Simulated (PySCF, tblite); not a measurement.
**C8H17B: geometry, infrared bands and NMR shifts**

Aim: predict the infrared bands and NMR shifts of C8H17B (`B[C@@H](CCC)C(=C)CC`).

Programs: tblite 0.8.0 and PySCF 2.14.0, with density-fitted response routines of our own. Each step states its level of theory. These are calculated values for one molecule in the gas phase, unless marked as measured. Atoms count from 0, in the outputs and in this text.

## Step 1: The molecule as given

26 atoms, charge 0, multiplicity 1; geometry from: force field or distance geometry start.

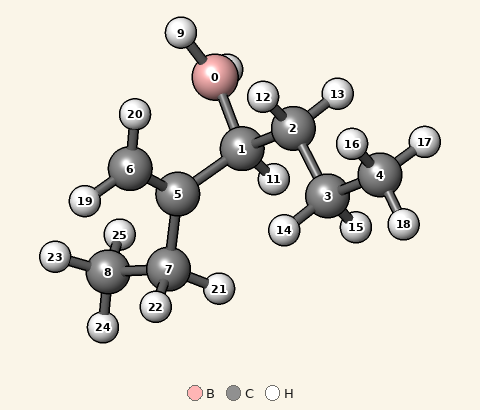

As it starts; boron pink, carbon grey, hydrogen white, atoms numbered.

## Step 2: Geometry optimisation with GFN2-xTB

What the job is given:

```
{"job": {"kind": "relax", "xc": "GFN2-xTB", "basis": "xTB"}, "charge": 0, "multiplicity": 1}
B     -0.313400     2.306800     0.834900
C     -0.003600     0.982900    -0.004200
C      1.500300     0.593900     0.140600
C      1.866700    -0.568200    -0.788900
C      3.355700    -0.895500    -0.678600
C     -0.935900    -0.152700     0.420900
C     -0.910600    -0.642600     1.672400
C     -1.872400    -0.748000    -0.587000
C     -3.303300    -0.279000    -0.352800
H     -0.163300     2.337800     2.010100
H     -0.748800     3.262400     0.281800
H     -0.190700     1.236900    -1.056600
H      1.728300     0.338600     1.201200
H      2.119100     1.475200    -0.146700
H      1.289700    -1.474000    -0.491000
H      1.617200    -0.321100    -1.822000
H      3.627500    -1.168500     0.358500
H      3.958800    -0.020800    -0.999500
H      3.597400    -1.743500    -1.349100
H     -1.564300    -1.458600     1.969900
H     -0.246000    -0.236000     2.434000
H     -1.578400    -0.468100    -1.621400
H     -1.834000    -1.854800    -0.521900
H     -3.671500    -0.604900     0.646700
H     -3.977000    -0.706500    -1.121600
H     -3.368500     0.830700    -0.416400
```

Started as:

```bash
> OMP_NUM_THREADS=1 python probes_run.py task.json out
```

The driver reads the jobs from task.json and runs them one after another.

The log of the run:

```text
step      E/eV     max force
  0    -734.37034    1.229
  1    -734.45928    0.753
  2    -734.49455    0.536
  3    -734.50782    0.254
  4    -734.51375    0.204
  5    -734.51697    0.179
  6    -734.52086    0.142
  7    -734.52415    0.102
  8    -734.52653    0.114
  9    -734.52782    0.102
 10    -734.52888    0.080
 11    -734.53008    0.088
 12    -734.53128    0.083
 13    -734.53211    0.052
 14    -734.53262    0.060
 15    -734.53310    0.062
 16    -734.53364    0.056
 17    -734.53417    0.048
 18    -734.53464    0.054
 19    -734.53513    0.062
 20    -734.53582    0.067
 21    -734.53688    0.082
 22    -734.53837    0.093
 23    -734.54021    0.119
 24    -734.54244    0.130
 25    -734.54525    0.106
 26    -734.54891    0.135
 27    -734.55330    0.152
 28    -734.55754    0.155
 29    -734.56108    0.157
 30    -734.56430    0.263
 31    -734.56604    0.224
 32    -734.57171    0.141
 33    -734.57631    0.089
 34    -734.58075    0.105
 35    -734.58360    0.131
 36    -734.58697    0.157
 37    -734.59133    0.149
 38    -734.59478    0.156
 39    -734.59805    0.145
 40    -734.60134    0.124
 41    -734.60419    0.105
 42    -734.60634    0.087
 43    -734.60803    0.080
 44    -734.60945    0.099
 45    -734.61080    0.076
 46    -734.61208    0.069
 47    -734.61321    0.070
 48    -734.61413    0.067
 49    -734.61510    0.052
 50    -734.61579    0.056
 51    -734.61637    0.049
 52    -734.61690    0.051
 53    -734.61747    0.056
 54    -734.61809    0.055
 55    -734.61875    0.056
 56    -734.61933    0.049
 57    -734.61978    0.049
 58    -734.62014    0.047
 59    -734.62050    0.040
 60    -734.62090    0.041
 61    -734.62133    0.045
 62    -734.62180    0.047
 63    -734.62238    0.053
 64    -734.62312    0.054
 65    -734.62394    0.058
 66    -734.62468    0.063
 67    -734.62532    0.067
 68    -734.62593    0.061
 69    -734.62649    0.045
 70    -734.62688    0.032
 71    -734.62709    0.031
 72    -734.62723    0.027
 73    -734.62736    0.027
 74    -734.62750    0.022
 75    -734.62763    0.024
 76    -734.62775    0.023
 77    -734.62789    0.026
 78    -734.62806    0.028
 79    -734.62826    0.031
 80    -734.62845    0.032
 81    -734.62864    0.032
 82    -734.62883    0.028
 83    -734.62906    0.029
 84    -734.62928    0.032
 85    -734.62947    0.035
 86    -734.62964    0.038
 87    -734.62983    0.040
 88    -734.63008    0.042
 89    -734.63039    0.040
 90    -734.63069    0.034
 91    -734.63093    0.035
 92    -734.63115    0.036
 93    -734.63137    0.041
 94    -734.63166    0.035
 95    -734.63193    0.027
 96    -734.63208    0.026
 97    -734.63224    0.029
 98    -734.63241    0.022
 99    -734.63258    0.024
100    -734.63272    0.026
101    -734.63287    0.029
102    -734.63308    0.036
103    -734.63338    0.052
104    -734.63375    0.052
105    -734.63404    0.032
106    -734.63424    0.030
107    -734.63442    0.030
108    -734.63466    0.046
109    -734.63502    0.050
110    -734.63538    0.037
111    -734.63563    0.029
112    -734.63580    0.026
113    -734.63594    0.034
114    -734.63613    0.029
115    -734.63636    0.025
116    -734.63652    0.029
117    -734.63666    0.034
118    -734.63683    0.034
119    -734.63707    0.032
120    -734.63733    0.028
121    -734.63745    0.025
122    -734.63756    0.025
123    -734.63768    0.027
124    -734.63783    0.023
125    -734.63797    0.025
126    -734.63807    0.024
127    -734.63818    0.026
128    -734.63833    0.033
129    -734.63855    0.031
130    -734.63888    0.029
131    -734.63910    0.030
132    -734.63939    0.028
133    -734.63965    0.022
134    -734.63980    0.017
135    -734.63987    0.018
136    -734.63992    0.013
137    -734.63998    0.014
138    -734.64006    0.016
139    -734.64013    0.019
140    -734.64018    0.019
141    -734.64022    0.016
142    -734.64027    0.015
143    -734.64033    0.018
144    -734.64039    0.017
145    -734.64045    0.017
146    -734.64050    0.014
147    -734.64054    0.016
148    -734.64059    0.019
149    -734.64066    0.020
150    -734.64073    0.018
151    -734.64082    0.021
152    -734.64094    0.026
153    -734.64110    0.027
154    -734.64127    0.029
155    -734.64142    0.024
156    -734.64154    0.022
157    -734.64165    0.020
158    -734.64176    0.022
159    -734.64185    0.020
160    -734.64191    0.013
161    -734.64195    0.014
162    -734.64199    0.014
163    -734.64204    0.018
164    -734.64209    0.018
165    -734.64214    0.017
166    -734.64218    0.014
167    -734.64222    0.012
168    -734.64226    0.010
169    -734.64228    0.008
```

Relaxation path: (not every step is listed)

```
step  energy from step 0 (eV)  largest force (eV/Å)
   0                   0.0000                1.2291
   1                  -0.0889                0.7532
   2                  -0.1242                0.5360
   3                  -0.1375                0.2539
   4                  -0.1434                0.2043
   5                  -0.1466                0.1787
   6                  -0.1505                0.1421
   7                  -0.1538                0.1020
   8                  -0.1562                0.1139
  23                  -0.1699                0.1193
  38                  -0.2244                0.1559
  53                  -0.2471                0.0559
  68                  -0.2556                0.0610
  83                  -0.2587                0.0289
  98                  -0.2621                0.0223
 113                  -0.2656                0.0337
 128                  -0.2680                0.0331
 143                  -0.2700                0.0176
 158                  -0.2714                0.0218
 164                  -0.2717                0.0184
 165                  -0.2718                0.0171
 166                  -0.2718                0.0145
 167                  -0.2719                0.0122
 168                  -0.2719                0.0103
 169                  -0.2719                0.0083
```

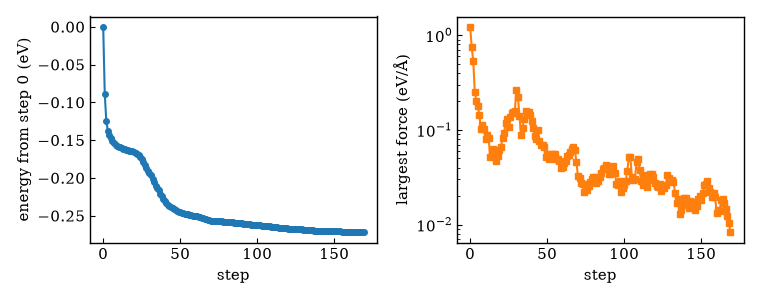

Energy and largest force along the relaxation.

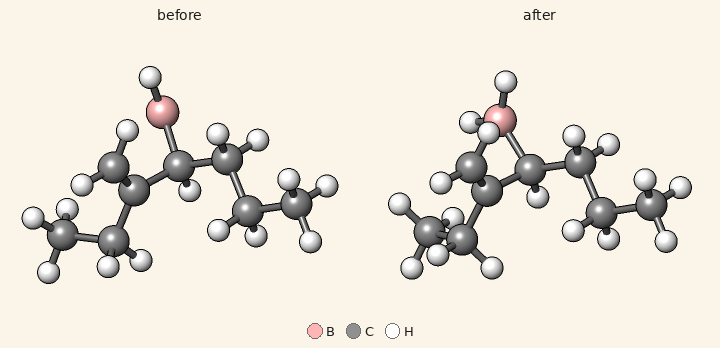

Before and after, at one scale.

Close pairs (by a distance rule), those that changed most:

| bond | before (Å) | after (Å) | change (Å) |
| --- | --- | --- | --- |
| C1–C2 | 1.560 | 1.532 | -0.029 |
| C8–H25 | 1.113 | 1.087 | -0.027 |
| C8–H23 | 1.114 | 1.088 | -0.026 |
| B0–C1 | 1.598 | 1.572 | -0.026 |
| C2–H12 | 1.114 | 1.090 | -0.024 |
| C3–H14 | 1.115 | 1.093 | -0.022 |
| C2–H13 | 1.115 | 1.093 | -0.022 |
| C4–H17 | 1.110 | 1.088 | -0.022 |

The next job starts from the end point, and lists it.

## Step 3: Vibrational analysis with GFN2-xTB

What the job is given:

```
{"job": {"kind": "ir", "xc": "GFN2-xTB", "basis": "xTB"}, "charge": 0, "multiplicity": 1}
B     -0.640749     1.955377     1.005951
C     -0.045749     0.901989     0.002251
C      1.458260     0.621055     0.071342
C      1.869951    -0.559110    -0.807469
C      3.369162    -0.822733    -0.734831
C     -0.886172    -0.248881     0.527099
C     -0.732041    -0.734515     1.755575
C     -1.920456    -0.816519    -0.406245
C     -3.096551     0.132459    -0.633043
H     -0.081159     2.199808     2.002582
H     -1.664363     2.472714     0.779553
H     -0.311144     1.063784    -1.045138
H      1.751936     0.420404     1.102023
H      1.993612     1.515965    -0.255671
H      1.327978    -1.451850    -0.485710
H      1.589952    -0.355307    -1.844389
H      3.666102    -1.053113     0.286226
H      3.926659     0.052232    -1.063452
H      3.643676    -1.662981    -1.369055
H     -1.326781    -1.559932     2.113512
H      0.004803    -0.355883     2.441026
H     -1.448058    -1.034832    -1.368131
H     -2.298873    -1.755306     0.005201
H     -3.583825     0.359807     0.312612
H     -3.825067    -0.326567    -1.298139
H     -2.762149     1.064547    -1.080405
```

The log of the run:

```text
mode    cm-1     km/mol
  1      55.4      0.07
  2      69.5      1.10
  3      83.5      0.08
  4      88.5      0.61
  5     109.6     10.02
  6     174.5      1.23
  7     219.8      0.54
  8     229.2      0.19
  9     234.6      0.04
 10     286.2      0.49
 11     311.5      1.42
 12     348.9      0.26
 13     403.9      0.82
 14     434.2      0.63
 15     460.7      2.41
 16     613.5      3.38
 17     699.3      1.76
 18     761.7      2.18
 19     783.1     22.39
 20     811.3     44.93
 21     825.1     34.43
 22     842.1     58.44
 23     890.1     26.79
 24     902.7      3.56
 25     943.5      3.09
 26     949.7     14.87
 27     982.2      4.13
 28    1029.8     10.11
 29    1079.0      3.30
 30    1088.1      3.28
 31    1090.2      0.81
 32    1096.9      0.25
 33    1124.8      3.20
 34    1135.5      3.08
 35    1169.7      9.27
 36    1205.6     77.59
 37    1223.7     11.22
 38    1235.2      1.16
 39    1255.3      5.79
 40    1281.0      0.72
 41    1292.6      6.59
 42    1320.8      0.10
 43    1346.2      2.17
 44    1367.1      0.41
 45    1410.2      1.07
 46    1415.8      0.63
 47    1419.9      0.88
 48    1487.3      0.12
 49    1492.1      0.18
 50    1499.6      1.63
 51    1500.2      1.49
 52    1505.6      2.27
 53    1506.0      3.60
 54    1508.2      1.23
 55    1684.8     14.81
 56    2641.9    109.29
 57    2672.0    130.50
 58    2953.5     13.76
 59    2956.0     12.56
 60    2957.7     32.58
 61    2967.9     75.90
 62    2973.7     38.03
 63    2976.2     44.07
 64    2998.0     47.38
 65    3026.6     56.93
 66    3028.7     29.82
 67    3029.2     81.08
 68    3034.5     36.66
 69    3035.9     32.78
 70    3048.7     27.52
 71    3093.9     30.13
 72    3135.4     35.16
```

Which atoms move in the most intense modes:

```
cm⁻¹  km/mol                       atoms
 842    58.4                            
1206    77.6  H9 30 %, H10 29 %, B0 19 %
2642   109.3           H9 49 %, H10 47 %
2672   130.5  H10 45 %, H9 43 %, B0 11 %
2968    75.9          H13 58 %, H15 24 %
2998    47.4                    H12 86 %
3027    56.9          H17 73 %, H16 11 %
3029    81.1                    H24 76 %
```

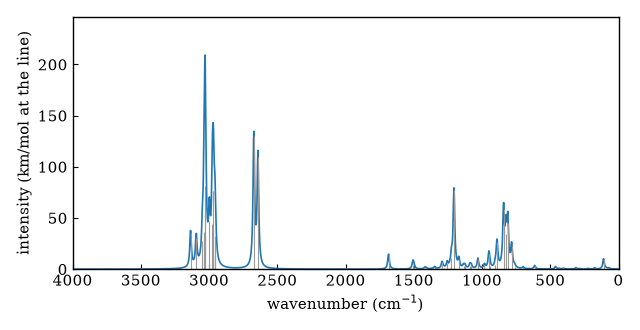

The infrared spectrum from these modes, unscaled. Lines are broadened to a width of 14 cm⁻¹ (Lorentzian).

## Step 4: Nuclear shieldings: PBE0/pcSseg-1

Settings changed since step 3:

```diff
@@ -1,2 +1,2 @@
-{"job": {"kind": "ir", "xc": "GFN2-xTB", "basis": "xTB"}, "charge": 0, "multiplicity": 1}
+{"job": {"kind": "nmr", "xc": "PBE0", "basis": "pcSseg-1"}, "charge": 0, "multiplicity": 1}
 B     -0.640749     1.955377     1.005951
```

Level: GIAO PBE0/pcSseg-1 NMR shielding, non-relativistic, gas phase.

The log of the run:

```text
coarse grid: 20320 points
cycle   1  E = -339.2996299772  dE =  7.275e-01  |g| = 4.812e-01  |ddm| = 4.313e+00
cycle   2  E = -339.2966886088  dE =  2.941e-03  |g| = 5.090e-01  |ddm| = 9.294e-01
cycle   3  E = -339.3655655421  dE = -6.888e-02  |g| = 4.202e-02  |ddm| = 5.028e-01
cycle   4  E = -339.3658278883  dE = -2.623e-04  |g| = 2.843e-02  |ddm| = 6.920e-02
cycle   5  E = -339.3660105209  dE = -1.826e-04  |g| = 8.878e-03  |ddm| = 3.106e-02
cycle   6  E = -339.3660301868  dE = -1.967e-05  |g| = 2.301e-03  |ddm| = 1.016e-02
cycle   7  E = -339.3660315485  dE = -1.362e-06  |g| = 4.015e-04  |ddm| = 2.554e-03
final grid: 192200 points
cycle   8  E = -339.4213761634  dE = -8.961e-05  |g| = 1.058e-02  |ddm| = 5.391e-02
cycle   9  E = -339.4213675866  dE =  8.577e-06  |g| = 1.206e-02  |ddm| = 2.173e-02
cycle  10  E = -339.4214059623  dE = -3.838e-05  |g| = 1.560e-03  |ddm| = 1.227e-02
cycle  11  E = -339.4214065268  dE = -5.644e-07  |g| = 4.221e-04  |ddm| = 1.699e-03
cycle  12  E = -339.4214065694  dE = -4.266e-08  |g| = 1.028e-04  |ddm| = 4.445e-04
cycle  13  E = -339.4214065723  dE = -2.928e-09  |g| = 3.054e-05  |ddm| = 1.456e-04
cycle  14  E = -339.4214065726  dE = -2.306e-10  |g| = 5.858e-06  |ddm| = 3.537e-05
converged SCF energy = -339.4214065726

GIAO shielding tensors (ppm)
atom      isotropic    diamagn.    paramagn.     s11        s22        s33       span
  0 B       42.270     195.517    -153.247     -1.321      0.938    127.194    128.515
  1 C      136.507     250.590    -114.084    105.741    139.884    163.895     58.154
  2 C      143.404     250.308    -106.905    122.659    139.525    168.027     45.368
  3 C      160.915     248.716     -87.801    145.522    164.765    172.457     26.936
  4 C      169.695     244.484     -74.789    158.018    162.863    188.204     30.186
  5 C       34.580     265.954    -231.375    -83.940     25.299    162.381    246.322
  6 C       62.511     255.092    -192.581    -49.251     76.087    160.698    209.949
  7 C      145.620     246.537    -100.917    125.065    138.896    172.901     47.836
  8 C      169.129     247.242     -78.113    154.672    169.190    183.525     28.854
  9 H       25.786      32.296      -6.509     20.610     27.263     29.486      8.877
 10 H       25.817      31.952      -6.135     21.282     26.002     30.167      8.885
 11 H       29.139      35.955      -6.816     24.596     30.046     32.775      8.179
 12 H       30.159      35.599      -5.440     25.909     30.587     33.981      8.072
 13 H       29.885      33.687      -3.803     25.554     29.463     34.637      9.083
 14 H       30.006      34.307      -4.301     24.420     31.355     34.242      9.822
 15 H       30.547      33.260      -2.713     25.250     31.211     35.180      9.930
 16 H       30.860      28.974       1.886     26.457     29.287     36.837     10.380
 17 H       30.751      28.141       2.609     26.514     28.735     37.003     10.489
 18 H       30.461      27.288       3.173     25.600     27.787     37.997     12.397
 19 H       26.069      32.840      -6.770     22.691     25.315     30.202      7.511
 20 H       26.663      34.326      -7.663     22.822     25.280     31.887      9.065
 21 H       29.630      32.989      -3.358     25.558     30.118     33.215      7.657
 22 H       29.467      32.444      -2.977     25.255     28.957     34.189      8.934
 23 H       31.021      29.531       1.490     27.190     29.126     36.748      9.558
 24 H       30.527      27.667       2.860     26.082     27.423     38.076     11.994
 25 H       30.332      31.078      -0.746     25.896     30.364     34.737      8.841
```

Run time: 2.1 min. Hardware: 1 thread of Arm Neoverse N1, shared host; peak memory 1.1 GiB.

The references, computed at this level on geometries of the same kind, shield at (ppm): ¹H TMS 31.72, ¹³C TMS 186.9, ¹¹B BF3·OEt2 100.1. Their shielding less the atom's gives the shift. The references are single molecules in the gas phase. Atoms listed in one row are averaged.

| atoms | environment | σ (ppm) | δ (ppm) | δ scaled to CDCl3 |
| --- | --- | --- | --- | --- |
| C5 | fully substituted alkene carbon | 34.6 | 152.3 | 146.8 |
| C6 | terminal =CH2 carbon | 62.5 | 124.4 | 119.5 |
| C1 | allylic sp3 CH bonded to B | 136.5 | 50.4 | 47.3 |
| C2 | sp3 CH2 | 143.4 | 43.5 | 40.6 |
| C7 | allylic sp3 CH2 | 145.6 | 41.3 | 38.4 |
| C3 | sp3 CH2 | 160.9 | 26.0 | 23.5 |
| C8 | methyl carbon | 169.1 | 17.8 | 15.5 |
| C4 | methyl carbon | 169.7 | 17.2 | 14.9 |
| H9, H10 | hydrogen on a boron bonded to C | 25.80 | 5.92 | – |
| H19 | hydrogen on a terminal =CH2 carbon | 26.07 | 5.65 | 5.43 |
| H20 | hydrogen on a terminal =CH2 carbon | 26.66 | 5.05 | 4.87 |
| H11 | hydrogen on an allylic sp3 CH bonded to B | 29.14 | 2.58 | 2.54 |
| H22 | hydrogen on an allylic sp3 CH2 | 29.47 | 2.25 | 2.23 |
| H21 | hydrogen on an allylic sp3 CH2 | 29.63 | 2.09 | 2.07 |
| H13 | hydrogen on an sp3 CH2 | 29.88 | 1.83 | 1.83 |
| H14 | hydrogen on an sp3 CH2 | 30.01 | 1.71 | 1.72 |
| H12 | hydrogen on an sp3 CH2 | 30.16 | 1.56 | 1.57 |
| H15 | hydrogen on an sp3 CH2 | 30.55 | 1.17 | 1.21 |
| H23, H24, H25 | hydrogen on a methyl carbon | 30.63 | 1.09 | 1.13 |
| H16, H17, H18 | hydrogen on a methyl carbon | 30.69 | 1.03 | 1.07 |
| B0 | boron bonded to C, 2 H | 42.3 | 57.8 | – |

The scaled column applies a straight-line fit of computed shieldings to shifts measured in CDCl3 (root-mean-square error 0.16 ppm for H, 1.9 ppm for C).

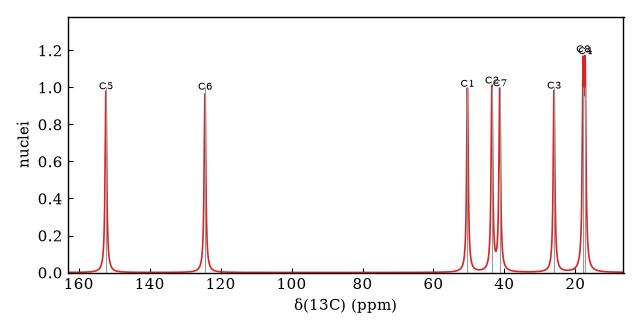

¹³C lines at the computed shifts, without couplings. Lines are broadened to a width of 0.54 ppm (Lorentzian).

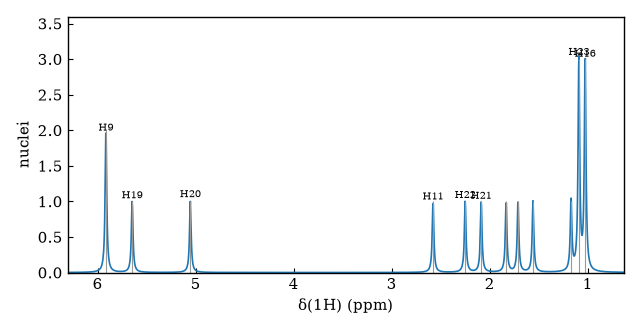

¹H lines at the computed shifts, without couplings. Lines are broadened to a width of 0.02 ppm (Lorentzian).

The run also stored atomic charges by several schemes (e):

```csv
atoms,Mulliken,IAO,Hirshfeld,ESP fit
B0,0.19,0.02,0.12,0.17
C1,-0.32,-0.25,-0.09,0.06
C2,-0.16,-0.23,-0.07,-0.26
C3,-0.27,-0.25,-0.07,0.36
C4,-0.25,-0.42,-0.12,-0.48
C5,-0.48,0.06,0.04,0.05
C6,-0.02,-0.32,-0.09,-0.49
C7,-0.13,-0.25,-0.06,0.11
C8,-0.28,-0.41,-0.11,-0.19
```

Mulliken charges:

B0 0.19; C1 -0.32; C2 -0.16; C3 -0.27; C4 -0.25; C5 -0.48; C6 -0.02; C7 -0.13; C8 -0.28; H9 0.00; H10 0.00; H11 0.11; H12 0.11; H13 0.11; H14 0.13; H15 0.11; H16 0.11; H17 0.11; H18 0.11; H19 0.11; H20 0.12; H21 0.13; H22 0.11; H23 0.12; H24 0.12; H25 0.13

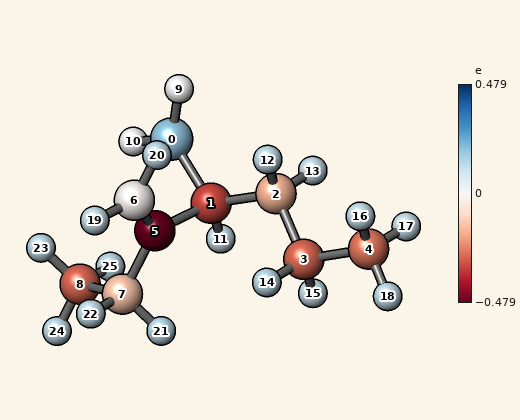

Mulliken charges, as colours on the atoms.

Mayer bond orders: B0–C1 0.93, C1–C2 1.03, C2–C3 1.03, C3–C4 1.07, C1–C5 0.94, C5–C6 1.90, C5–C7 1.03, C7–C8 1.05.

Orbitals, density, ELF and potential are computed afterwards from the orbital file.

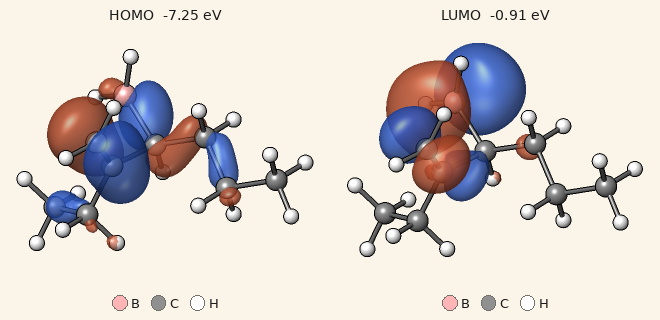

Frontier orbitals at PBE0/pcSseg-1; each surface holds 70 % of the orbital's density, blue and red mark the sign.

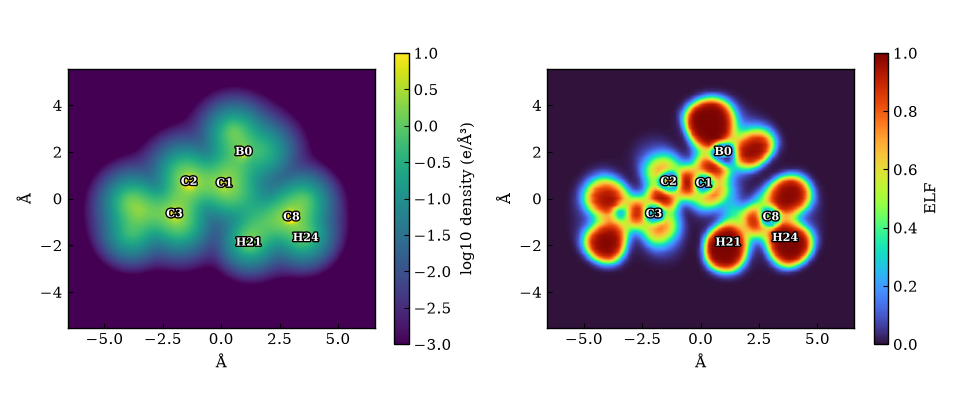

Density (left) and ELF (right) in a plane through or near 7 of the atoms.

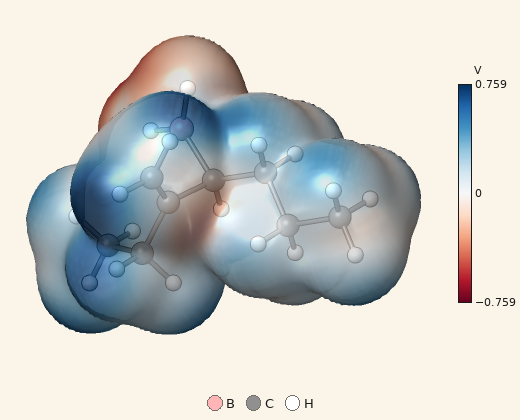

The potential that a unit positive charge feels on the 0.002 e/bohr³ surface, from -0.48 to 0.76 V.

## Step 5: Summary of results

```
                                                              quantity                                                                       value
                             strongest single infrared mode (GFN2-xTB)                                                       2672 cm⁻¹, 130 km/mol
                                          zero-point energy (GFN2-xTB)                                                              144.1 kcal/mol
                                ¹³C shifts against TMS (PBE0/pcSseg-1)                        152.3, 124.4, 50.4, 43.5, 41.3, 26.0, 17.8, 17.2 ppm
¹H shifts against TMS (PBE0/pcSseg-1, means over atoms taken as alike)  5.92, 5.65, 5.05, 2.58, 2.25, 2.09, 1.83, 1.71, 1.56, 1.17, 1.09, 1.03 ppm
                           ¹¹B shifts against BF3·OEt2 (PBE0/pcSseg-1)                                                                    57.8 ppm
                                 surface potential, least and greatest                                                          -0.48 V and 0.76 V
```

In words: Over 169 steps the energy fell by 0.272 eV; of the close pairs, C1–C2 changed most, 1.560 to 1.532 Å. All 72 modes are real, so the xTB geometry is a minimum. The strongest single mode, at 2672 cm⁻¹, moves mainly H10 and H9. GFN2-xTB is a fitted tight-binding method: band positions and strengths are rough. Its intensities can rank the bands wrongly. C5 (fully substituted alkene carbon) lies farthest downfield among carbon, at 152.3 ppm; an sp2 carbon of a C=C bond. At PBE0/pcSseg-1: Shielding is most anisotropic at C5 (span 246 ppm, paramagnetic term -231 ppm). By nearest atom (PBE0/pcSseg-1), the HOMO sits on C6 32 %; C5 20 % and the LUMO on B0 41 %; C6 13 %.
